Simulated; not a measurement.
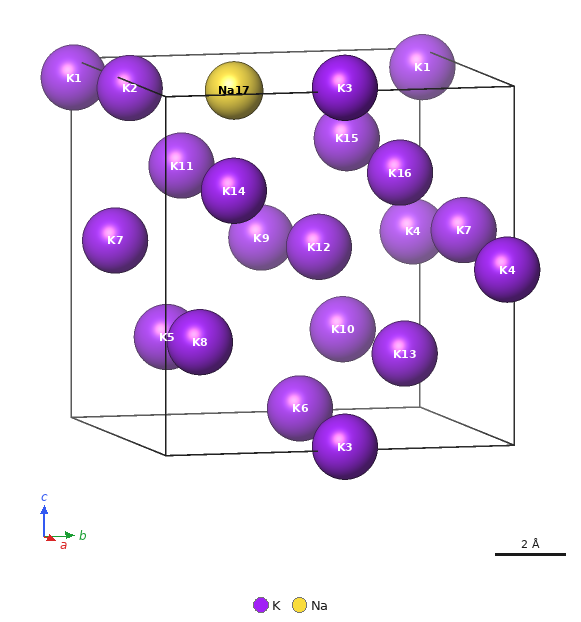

The starting structure (spheres-only view of the cell of the calculation, seen slightly off an axis; atoms are numbered from 1 in the order of the input). An atom can appear more than once, as a periodic image.

# Run report: K₁₆Na, molecular dynamics (part 1 of 2)

System: K₁₆Na (defect cell, 17 atoms in the cell).
Method: DFT r2SCAN, scalar-relativistic, plane waves, PAW, no spin polarisation.

It belongs to a series of runs on one base structure; here: dynamics from the last frame of the run before. Figures and captions count atoms from 1; the log counts them from 0 in places.

### Input
```yaml
crystal:
  lattice:
    - [10.46, 0.0, 0.0]
    - [0.0, 10.46, 0.0]
    - [0.0, 0.0, 10.46]
  atoms:
    - { symbol: K, position: [0.03922471, -0.00375772, -0.04879343] }
    - { symbol: K, position: [0.43137171, 0.05038132, -0.03793764] }
    - { symbol: K, position: [-0.02941376, 0.52171093, 0.00659581] }
    - { symbol: K, position: [0.02282998, -0.02677723, 0.49256663] }
    - { symbol: K, position: [0.25436992, 0.20486889, 0.24518482] }
    - { symbol: K, position: [0.44703643, 0.53470713, 0.05737629] }
    - { symbol: K, position: [0.52233907, -0.01599414, 0.54900597] }
    - { symbol: K, position: [0.79766089, 0.15264978, 0.29019361] }
    - { symbol: K, position: [0.0415109, 0.5336789, 0.49007969] }
    - { symbol: K, position: [0.19584288, 0.72550793, 0.24564062] }
    - { symbol: K, position: [0.22314157, 0.25558306, 0.71802854] }
    - { symbol: K, position: [0.49180146, 0.57677354, 0.51102527] }
    - { symbol: K, position: [0.77272488, 0.74686336, 0.23856179] }
    - { symbol: K, position: [0.81414304, 0.24551465, 0.71108459] }
    - { symbol: K, position: [0.26707497, 0.71777595, 0.7856496] }
    - { symbol: K, position: [0.74895223, 0.74007642, 0.74037372] }
    - { symbol: Na, position: [0.64805052, 0.29112744, -0.02854844] }
basis:
  ecutwfc: 500.0
kpoints:
  mp_grid: { grid: [1, 1, 1] }
hamiltonian:
  xc: r2scan
scf:
  occupations: { method: fermi_dirac, width: 0.15 }
  lower_state_search: "off"
md:
  timestep: 2
  n_steps: 120
  ensemble: nvt_langevin
  temperature: 1680.0
  initial_velocities: maxwell_boltzmann
  seed: 658112
  friction: 0.005
```

Hardware: 4 threads of Intel Xeon (Sapphire Rapids), 16 GiB of memory available, shared host.

Launched with:
```bash
dft run input.yaml --threads 4 --pin off --max-ram 10240MiB --backend cpu --events-out ev --progress --plain --runs-dir out
```

### Output
```
Warning: md: disabling space-group detection — thermal motion breaks the input geometry's symmetry, so no spatial operation reduces the k-mesh or symmetrises the density; time reversal is kept, so that k and −k are solved as one point where they differ and the mesh holds both, and exact exchange and, on two spinor components, a DFT+U term hold to it where the run has them: on two components no moment then forms, and a state that bears one, which a typed moment (crystal.atoms[].spin; refused beside efield: under a hybrid functional) reaches, can lie lower, under hf by electronvolts; crystal.symmetry.detect: false (a key that needs symmetry detection or time reversal refuses this as the deck is read) with time_reversal: false beside it drops time reversal too
band count auto-derived: 98 (N_el = 153.0; filled up to band 77; 94 by the electrons, moments and atoms)
Engine: dft, x86_64-unknown-linux-gnu
Pseudopotentials: kind: paw
Pseudopotential: K, paw, valence charge 9, recommended cutoff 500 eV (meta_gga), K.paw
Pseudopotential: Na, paw, valence charge 9, recommended cutoff 500 eV (meta_gga), Na.paw
Functional definition: r2SCAN
  parameter k0 = 0.174
  parameter k1 = 0.065
  parameter a1 = 4.9479
  exchange = r2scan_x(k0 = k0, k1 = k1, a1 = a1)
  correlation = r2scan_c
Crystal: 17 atoms, lattice volume = 1144.445 Å³
Basis set: ecut = 500 eV, 28991 PW (Γ), exchange–correlation on 320×320×320 points (64 copies of the dense FFT grid, shifted against one another)
Bands: 98, of which v1, the nominal top of the filled ones, is band 77 counted from 1 (76 counted from 0)
Symmetry: 1 space group operations
k-points: 1
Non-local potential: K, projectors of the file, l = 0: 3, l = 1: 2, l = 2: 2
Non-local potential: Na, projectors of the file, l = 0: 3, l = 1: 2, l = 2: 1
PAW form: soft (Blöchl's): semilocal exchange-correlation on the pseudo side does not see the compensation charge
PAW frozen core: K, regenerated for the run's functional (the file was generated under x = pbe(κ = 0.804, μ = 0.2195149727645171), c = pbe(β = 0.06672455060314922))
PAW frozen core: Na, regenerated for the run's functional (the file was generated under x = pbe(κ = 0.804, μ = 0.2195149727645171), c = pbe(β = 0.06672455060314922))
PAW one-centre angular grid: K, 302 points (default); XC on 160 Gauss nodes
PAW one-centre angular grid: Na, 302 points (default); XC on 339 of its mesh's 2595 points in the sphere
Initial density: superposition of atomic densities (neutral atoms: chi_scale 0, normalization atom), corrected by the library's trained network
Initial wavefunctions: pseudopotential atomic-orbital guess
Functional: x = r2scan, c = r2scan; τ floored in thin density (d = 2e-4 eV/Å³)
SCF iter   1: F=-26165.497854 eV  HF=-26165.487196 eV  |F-HF|=1.07e-2  |Δ(HF+E_count)|=         —  Δρ=2.76e-3  dr2=8.79e-2  dr2_τ=2.80e-3  ethr=1.77e-3  ⟨swp⟩=15.0  Hψ=513  notcnv=0
preconditioner: auto → Resta (q_TF=auto, 1.951 Å⁻¹)  ε∞=5.0  [insulator: Δε(μ)=1.024 eV  Ē_g=2.270 eV  σ=0.150 eV  W_gap=0.66  n_scr=146 (ndim 8)  ℏωp=4.5 eV  f_vac=0.000  D(μ)=16.40/eV (n_scr^D=80)  ε∞_Penn≈5.0]
SCF iter   2: F=-26165.531409 eV  HF=-26165.528495 eV  |F-HF|=2.91e-3  |Δ(HF+E_count)|=   4.13e-2  Δρ=1.35e-3  dr2=3.00e-2  dr2_τ=6.33e-4  ethr=5.75e-5  ⟨swp⟩=2.0  Hψ=194  notcnv=0
SCF iter   3: F=-26165.537944 eV  HF=-26165.536913 eV  |F-HF|=1.03e-3  |Δ(HF+E_count)|=   8.42e-3  Δρ=3.67e-4  dr2=5.52e-3  dr2_τ=3.97e-5  ethr=1.96e-5  ⟨swp⟩=3.0  Hψ=205  notcnv=0
SCF iter   4: F=-26165.538862 eV  HF=-26165.538789 eV  |F-HF|=7.27e-5  |Δ(HF+E_count)|=   1.88e-3  Δρ=1.28e-4  dr2=8.03e-4  dr2_τ=1.28e-5  ethr=3.61e-6  ⟨swp⟩=3.0  Hψ=187  notcnv=0
SCF iter   5: F=-26165.539077 eV  HF=-26165.539061 eV  |F-HF|=1.56e-5  |Δ(HF+E_count)|=   2.72e-4  Δρ=4.68e-5  dr2=1.15e-4  dr2_τ=1.60e-6  ethr=5.25e-7  ⟨swp⟩=2.0  Hψ=160  notcnv=0
SCF iter   6: F=-26165.539111 eV  HF=-26165.539101 eV  |F-HF|=1.07e-5  |Δ(HF+E_count)|=   3.95e-5  Δρ=2.12e-5  dr2=1.98e-5  dr2_τ=2.98e-7  ethr=7.54e-8  ⟨swp⟩=2.0  Hψ=166  notcnv=0
SCF iter   7: F=-26165.539112 eV  HF=-26165.539110 eV  |F-HF|=1.60e-6  |Δ(HF+E_count)|=   9.62e-6  Δρ=9.10e-6  dr2=3.22e-6  dr2_τ=6.72e-8  ethr=1.29e-8  ⟨swp⟩=2.0  Hψ=177  notcnv=0
SCF iter   8: F=-26165.539188 eV  HF=-26165.539188 eV  |F-HF|=3.24e-7  |Δ(HF+E_count)|=   7.75e-5  Δρ=4.06e-6  dr2=5.77e-7  dr2_τ=1.07e-8  ethr=2.11e-9  ⟨swp⟩=3.0  Hψ=193  notcnv=0
SCF iter   9: F=-26165.539188 eV  HF=-26165.539188 eV  |F-HF|=9.59e-8  |Δ(HF+E_count)|=   6.55e-7  Δρ=1.72e-6  dr2=1.28e-7  dr2_τ=1.60e-9  ethr=3.77e-10  ⟨swp⟩=3.0  Hψ=193  notcnv=0
SCF iter  10: F=-26165.539188 eV  HF=-26165.539188 eV  |F-HF|=3.37e-8  |Δ(HF+E_count)|=   1.80e-7  Δρ=8.99e-7  dr2=3.92e-8  dr2_τ=5.23e-10  ethr=8.37e-11  ⟨swp⟩=3.0  Hψ=207  notcnv=0
SCF iter  11: F=-26165.539189 eV  HF=-26165.539189 eV  |F-HF|=1.19e-8  |Δ(HF+E_count)|=   6.14e-8  Δρ=4.70e-7  dr2=1.23e-8  dr2_τ=8.89e-11  ethr=1.11e-11  ⟨swp⟩=5.0  Hψ=346  notcnv=0
SCF 1 converged in 11 iterations: F = -26165.539189 eV  dr2 = 1.23e-8
  greatest PAW one-centre occupation: 1.000 electrons in one spin orbital (limit 2), on the Na atom at site 16 (counted from 0), in its partial waves of l = 0
md step     0: t =     0.00 fs  T =  1581.2 K  F+E_penalty+E_count = -26165.53918853 eV  E_kin = 3.474509 eV  (11 SCF iters)
Initial density: handed on by an earlier stage of this run
Initial wavefunctions: those handed on with the density
iter 1 solved again at ethr=2.64e-6 eV; its pass at ethr=3.10e-3 eV (dr2=4.04e-3 eV) is discarded
SCF iter   1: F=-26165.539973 eV  HF=-26165.425621 eV  |F-HF|=1.14e-1  |Δ(HF+E_count)|=         —  Δρ=3.98e-4  dr2=2.50e-3  dr2_τ=2.75e-1  ethr=2.64e-6  ⟨swp⟩=3.0  Hψ=553  notcnv=0
preconditioner: auto → Resta (q_TF=auto, 1.951 Å⁻¹)  ε∞=5.0  [insulator: Δε(μ)=1.040 eV  Ē_g=2.253 eV  σ=0.150 eV  W_gap=0.68  n_scr=146 (ndim 8)  ℏωp=4.5 eV  f_vac=0.000  D(μ)=16.52/eV (n_scr^D=80)  ε∞_Penn≈5.0]
SCF iter   2: F=-26165.551112 eV  HF=-26165.551178 eV  |F-HF|=6.58e-5  |Δ(HF+E_count)|=   1.26e-1  Δρ=1.85e-4  dr2=1.14e-3  dr2_τ=6.90e-5  ethr=1.63e-6  ⟨swp⟩=3.0  Hψ=209  notcnv=0
SCF iter   3: F=-26165.551561 eV  HF=-26165.551713 eV  |F-HF|=1.51e-4  |Δ(HF+E_count)|=   5.35e-4  Δρ=1.18e-4  dr2=3.99e-4  dr2_τ=9.34e-6  ethr=7.42e-7  ⟨swp⟩=2.0  Hψ=109  notcnv=0
SCF iter   4: F=-26165.551754 eV  HF=-26165.551756 eV  |F-HF|=2.20e-6  |Δ(HF+E_count)|=   4.31e-5  Δρ=2.27e-5  dr2=2.21e-5  dr2_τ=2.19e-7  ethr=2.61e-7  ⟨swp⟩=2.0  Hψ=156  notcnv=0
SCF iter   5: F=-26165.551755 eV  HF=-26165.551755 eV  |F-HF|=1.07e-7  |Δ(HF+E_count)|=   4.62e-7  Δρ=1.27e-5  dr2=4.59e-6  dr2_τ=2.13e-7  ethr=1.45e-8  ⟨swp⟩=3.0  Hψ=202  notcnv=0
SCF iter   6: F=-26165.551823 eV  HF=-26165.551823 eV  |F-HF|=2.52e-7  |Δ(HF+E_count)|=   6.78e-5  Δρ=9.57e-6  dr2=2.16e-6  dr2_τ=7.98e-8  ethr=3.00e-9  ⟨swp⟩=2.0  Hψ=113  notcnv=0
SCF iter   7: F=-26165.551824 eV  HF=-26165.551824 eV  |F-HF|=2.66e-7  |Δ(HF+E_count)|=   1.29e-6  Δρ=4.54e-6  dr2=9.70e-7  dr2_τ=1.70e-8  ethr=1.41e-9  ⟨swp⟩=2.0  Hψ=162  notcnv=0
SCF iter   8: F=-26165.551825 eV  HF=-26165.551825 eV  |F-HF|=1.75e-8  |Δ(HF+E_count)|=   2.86e-7  Δρ=1.64e-6  dr2=9.51e-8  dr2_τ=2.77e-9  ethr=6.34e-10  ⟨swp⟩=2.0  Hψ=161  notcnv=0
SCF iter   9: F=-26165.551825 eV  HF=-26165.551825 eV  |F-HF|=7.89e-9  |Δ(HF+E_count)|=   8.16e-8  Δρ=4.26e-7  dr2=1.09e-8  dr2_τ=8.92e-11  ethr=1.11e-11  ⟨swp⟩=3.0  Hψ=427  notcnv=0
SCF 2 converged in 9 iterations: F = -26165.551825 eV  dr2 = 1.09e-8
md step     1: t =     2.00 fs  T =  1655.8 K  F+E_penalty+E_count = -26165.55182483 eV  E_kin = 3.638586 eV  (9 SCF iters)
[... from here on the SCF iterations and repeated set-up lines of each step are left out, up to the last step ...]
md step     2: t =     4.00 fs  T =  1571.9 K  F+E_penalty+E_count = -26165.56306353 eV  E_kin = 3.454104 eV  (9 SCF iters)
md step     3: t =     6.00 fs  T =  1618.4 K  F+E_penalty+E_count = -26165.57079391 eV  E_kin = 3.556252 eV  (9 SCF iters)
md step     4: t =     8.00 fs  T =  1643.9 K  F+E_penalty+E_count = -26165.57439669 eV  E_kin = 3.612362 eV  (9 SCF iters)
md step     5: t =    10.00 fs  T =  1665.8 K  F+E_penalty+E_count = -26165.57448218 eV  E_kin = 3.660566 eV  (6 SCF iters)
md step     6: t =    12.00 fs  T =  1780.9 K  F+E_penalty+E_count = -26165.57121591 eV  E_kin = 3.913458 eV  (6 SCF iters)
md step     7: t =    14.00 fs  T =  1821.4 K  F+E_penalty+E_count = -26165.56394011 eV  E_kin = 4.002325 eV  (6 SCF iters)
md step     8: t =    16.00 fs  T =  1827.2 K  F+E_penalty+E_count = -26165.55202269 eV  E_kin = 4.015117 eV  (6 SCF iters)
md step     9: t =    18.00 fs  T =  1784.9 K  F+E_penalty+E_count = -26165.53745006 eV  E_kin = 3.922212 eV  (7 SCF iters)
md step    10: t =    20.00 fs  T =  1762.3 K  F+E_penalty+E_count = -26165.52058132 eV  E_kin = 3.872623 eV  (9 SCF iters)
md step    11: t =    22.00 fs  T =  1787.3 K  F+E_penalty+E_count = -26165.50032598 eV  E_kin = 3.927440 eV  (6 SCF iters)
md step    12: t =    24.00 fs  T =  1778.9 K  F+E_penalty+E_count = -26165.47504710 eV  E_kin = 3.909043 eV  (7 SCF iters)
md step    13: t =    26.00 fs  T =  1735.5 K  F+E_penalty+E_count = -26165.44482874 eV  E_kin = 3.813604 eV  (6 SCF iters)
md step    14: t =    28.00 fs  T =  1689.2 K  F+E_penalty+E_count = -26165.41148190 eV  E_kin = 3.711912 eV  (6 SCF iters)
md step    15: t =    30.00 fs  T =  1659.1 K  F+E_penalty+E_count = -26165.37420774 eV  E_kin = 3.645648 eV  (6 SCF iters)
md step    16: t =    32.00 fs  T =  1652.5 K  F+E_penalty+E_count = -26165.33374385 eV  E_kin = 3.631157 eV  (7 SCF iters)
md step    17: t =    34.00 fs  T =  1643.6 K  F+E_penalty+E_count = -26165.29133727 eV  E_kin = 3.611681 eV  (6 SCF iters)
md step    18: t =    36.00 fs  T =  1659.4 K  F+E_penalty+E_count = -26165.24634268 eV  E_kin = 3.646370 eV  (6 SCF iters)
md step    19: t =    38.00 fs  T =  1601.2 K  F+E_penalty+E_count = -26165.19952157 eV  E_kin = 3.518423 eV  (6 SCF iters)
md step    20: t =    40.00 fs  T =  1555.6 K  F+E_penalty+E_count = -26165.15059042 eV  E_kin = 3.418402 eV  (10 SCF iters)
md step    21: t =    42.00 fs  T =  1539.4 K  F+E_penalty+E_count = -26165.09962863 eV  E_kin = 3.382711 eV  (6 SCF iters)
md step    22: t =    44.00 fs  T =  1551.6 K  F+E_penalty+E_count = -26165.04735185 eV  E_kin = 3.409576 eV  (6 SCF iters)
md step    23: t =    46.00 fs  T =  1546.6 K  F+E_penalty+E_count = -26164.99420316 eV  E_kin = 3.398543 eV  (7 SCF iters)
md step    24: t =    48.00 fs  T =  1481.1 K  F+E_penalty+E_count = -26164.94139711 eV  E_kin = 3.254539 eV  (6 SCF iters)
md step    25: t =    50.00 fs  T =  1390.2 K  F+E_penalty+E_count = -26164.89040816 eV  E_kin = 3.054816 eV  (6 SCF iters)
md step    26: t =    52.00 fs  T =  1409.9 K  F+E_penalty+E_count = -26164.84231850 eV  E_kin = 3.098056 eV  (6 SCF iters)
md step    27: t =    54.00 fs  T =  1393.9 K  F+E_penalty+E_count = -26164.79423326 eV  E_kin = 3.063005 eV  (6 SCF iters)
md step    28: t =    56.00 fs  T =  1367.2 K  F+E_penalty+E_count = -26164.74580042 eV  E_kin = 3.004366 eV  (6 SCF iters)
md step    29: t =    58.00 fs  T =  1294.0 K  F+E_penalty+E_count = -26164.69984513 eV  E_kin = 2.843366 eV  (6 SCF iters)
md step    30: t =    60.00 fs  T =  1228.3 K  F+E_penalty+E_count = -26164.65527468 eV  E_kin = 2.699003 eV  (10 SCF iters)
md step    31: t =    62.00 fs  T =  1195.4 K  F+E_penalty+E_count = -26164.61029697 eV  E_kin = 2.626776 eV  (6 SCF iters)
md step    32: t =    64.00 fs  T =  1258.4 K  F+E_penalty+E_count = -26164.56679191 eV  E_kin = 2.765238 eV  (6 SCF iters)
md step    33: t =    66.00 fs  T =  1160.4 K  F+E_penalty+E_count = -26164.52533955 eV  E_kin = 2.549969 eV  (6 SCF iters)
md step    34: t =    68.00 fs  T =  1162.2 K  F+E_penalty+E_count = -26164.48759546 eV  E_kin = 2.553899 eV  (7 SCF iters)
md step    35: t =    70.00 fs  T =  1236.9 K  F+E_penalty+E_count = -26164.45422436 eV  E_kin = 2.718018 eV  (6 SCF iters)
md step    36: t =    72.00 fs  T =  1255.2 K  F+E_penalty+E_count = -26164.42361161 eV  E_kin = 2.758245 eV  (7 SCF iters)
md step    37: t =    74.00 fs  T =  1287.2 K  F+E_penalty+E_count = -26164.39614702 eV  E_kin = 2.828425 eV  (6 SCF iters)
md step    38: t =    76.00 fs  T =  1378.1 K  F+E_penalty+E_count = -26164.37000488 eV  E_kin = 3.028366 eV  (5 SCF iters)
md step    39: t =    78.00 fs  T =  1400.9 K  F+E_penalty+E_count = -26164.34017279 eV  E_kin = 3.078364 eV  (6 SCF iters)
md step    40: t =    80.00 fs  T =  1317.5 K  F+E_penalty+E_count = -26164.30498943 eV  E_kin = 2.895088 eV  (10 SCF iters)
md step    41: t =    82.00 fs  T =  1287.5 K  F+E_penalty+E_count = -26164.26852875 eV  E_kin = 2.829179 eV  (6 SCF iters)
md step    42: t =    84.00 fs  T =  1292.4 K  F+E_penalty+E_count = -26164.23630616 eV  E_kin = 2.839940 eV  (6 SCF iters)
md step    43: t =    86.00 fs  T =  1328.6 K  F+E_penalty+E_count = -26164.20663899 eV  E_kin = 2.919602 eV  (6 SCF iters)
md step    44: t =    88.00 fs  T =  1339.3 K  F+E_penalty+E_count = -26164.17646299 eV  E_kin = 2.942995 eV  (7 SCF iters)
md step    45: t =    90.00 fs  T =  1321.3 K  F+E_penalty+E_count = -26164.14774730 eV  E_kin = 2.903447 eV  (7 SCF iters)
md step    46: t =    92.00 fs  T =  1227.1 K  F+E_penalty+E_count = -26164.12204818 eV  E_kin = 2.696490 eV  (6 SCF iters)
md step    47: t =    94.00 fs  T =  1253.8 K  F+E_penalty+E_count = -26164.10023971 eV  E_kin = 2.755102 eV  (6 SCF iters)
md step    48: t =    96.00 fs  T =  1277.0 K  F+E_penalty+E_count = -26164.08339101 eV  E_kin = 2.806190 eV  (6 SCF iters)
md step    49: t =    98.00 fs  T =  1311.4 K  F+E_penalty+E_count = -26164.07344790 eV  E_kin = 2.881768 eV  (6 SCF iters)
md step    50: t =   100.00 fs  T =  1289.8 K  F+E_penalty+E_count = -26164.06583704 eV  E_kin = 2.834325 eV  (9 SCF iters)
md step    51: t =   102.00 fs  T =  1280.9 K  F+E_penalty+E_count = -26164.05583799 eV  E_kin = 2.814623 eV  (6 SCF iters)
md step    52: t =   104.00 fs  T =  1300.7 K  F+E_penalty+E_count = -26164.04408781 eV  E_kin = 2.858083 eV  (6 SCF iters)
md step    53: t =   106.00 fs  T =  1271.4 K  F+E_penalty+E_count = -26164.03285997 eV  E_kin = 2.793817 eV  (7 SCF iters)
md step    54: t =   108.00 fs  T =  1250.8 K  F+E_penalty+E_count = -26164.02341504 eV  E_kin = 2.748506 eV  (7 SCF iters)
md step    55: t =   110.00 fs  T =  1264.9 K  F+E_penalty+E_count = -26164.01254915 eV  E_kin = 2.779567 eV  (7 SCF iters)
md step    56: t =   112.00 fs  T =  1318.9 K  F+E_penalty+E_count = -26163.99962715 eV  E_kin = 2.898216 eV  (6 SCF iters)
md step    57: t =   114.00 fs  T =  1379.9 K  F+E_penalty+E_count = -26163.98633625 eV  E_kin = 3.032135 eV  (7 SCF iters)
md step    58: t =   116.00 fs  T =  1400.1 K  F+E_penalty+E_count = -26163.97368464 eV  E_kin = 3.076626 eV  (6 SCF iters)
md step    59: t =   118.00 fs  T =  1508.1 K  F+E_penalty+E_count = -26163.96342426 eV  E_kin = 3.313871 eV  (7 SCF iters)
md step    60: t =   120.00 fs  T =  1458.3 K  F+E_penalty+E_count = -26163.95696522 eV  E_kin = 3.204553 eV  (10 SCF iters)
md step    61: t =   122.00 fs  T =  1430.8 K  F+E_penalty+E_count = -26163.95457668 eV  E_kin = 3.144163 eV  (7 SCF iters)
md step    62: t =   124.00 fs  T =  1447.0 K  F+E_penalty+E_count = -26163.95540117 eV  E_kin = 3.179642 eV  (7 SCF iters)
md step    63: t =   126.00 fs  T =  1426.6 K  F+E_penalty+E_count = -26163.95815603 eV  E_kin = 3.134875 eV  (7 SCF iters)
md step    64: t =   128.00 fs  T =  1357.6 K  F+E_penalty+E_count = -26163.95855789 eV  E_kin = 2.983151 eV  (7 SCF iters)
md step    65: t =   130.00 fs  T =  1289.1 K  F+E_penalty+E_count = -26163.95817479 eV  E_kin = 2.832803 eV  (7 SCF iters)
md step    66: t =   132.00 fs  T =  1283.9 K  F+E_penalty+E_count = -26163.95943516 eV  E_kin = 2.821299 eV  (5 SCF iters)
md step    67: t =   134.00 fs  T =  1287.3 K  F+E_penalty+E_count = -26163.95779558 eV  E_kin = 2.828828 eV  (6 SCF iters)
md step    68: t =   136.00 fs  T =  1306.2 K  F+E_penalty+E_count = -26163.95331420 eV  E_kin = 2.870171 eV  (7 SCF iters)
md step    69: t =   138.00 fs  T =  1259.6 K  F+E_penalty+E_count = -26163.94995934 eV  E_kin = 2.767871 eV  (6 SCF iters)
md step    70: t =   140.00 fs  T =  1356.4 K  F+E_penalty+E_count = -26163.94528308 eV  E_kin = 2.980536 eV  (10 SCF iters)
md step    71: t =   142.00 fs  T =  1247.5 K  F+E_penalty+E_count = -26163.93867263 eV  E_kin = 2.741303 eV  (7 SCF iters)
md step    72: t =   144.00 fs  T =  1440.2 K  F+E_penalty+E_count = -26163.93417223 eV  E_kin = 3.164667 eV  (6 SCF iters)
md step    73: t =   146.00 fs  T =  1269.1 K  F+E_penalty+E_count = -26163.93010787 eV  E_kin = 2.788852 eV  (6 SCF iters)
md step    74: t =   148.00 fs  T =  1340.6 K  F+E_penalty+E_count = -26163.92696731 eV  E_kin = 2.945770 eV  (6 SCF iters)
md step    75: t =   150.00 fs  T =  1269.9 K  F+E_penalty+E_count = -26163.92378946 eV  E_kin = 2.790527 eV  (6 SCF iters)
md step    76: t =   152.00 fs  T =  1129.2 K  F+E_penalty+E_count = -26163.91725521 eV  E_kin = 2.481298 eV  (6 SCF iters)
md step    77: t =   154.00 fs  T =  1142.9 K  F+E_penalty+E_count = -26163.90938553 eV  E_kin = 2.511434 eV  (7 SCF iters)
md step    78: t =   156.00 fs  T =  1127.0 K  F+E_penalty+E_count = -26163.90000429 eV  E_kin = 2.476525 eV  (6 SCF iters)
md step    79: t =   158.00 fs  T =  1159.7 K  F+E_penalty+E_count = -26163.89209784 eV  E_kin = 2.548426 eV  (7 SCF iters)
md step    80: t =   160.00 fs  T =  1209.3 K  F+E_penalty+E_count = -26163.89253566 eV  E_kin = 2.657251 eV  (9 SCF iters)
md step    81: t =   162.00 fs  T =  1185.1 K  F+E_penalty+E_count = -26163.89655481 eV  E_kin = 2.604141 eV  (7 SCF iters)
md step    82: t =   164.00 fs  T =  1223.4 K  F+E_penalty+E_count = -26163.90194699 eV  E_kin = 2.688292 eV  (7 SCF iters)
```

The r2SCAN dynamics run behind this (17 atoms in its input) needed 28 min (wall time) on 4 threads of Intel Xeon Platinum 8488C (Sapphire Rapids). The machine was shared with other jobs. The program was a development build.
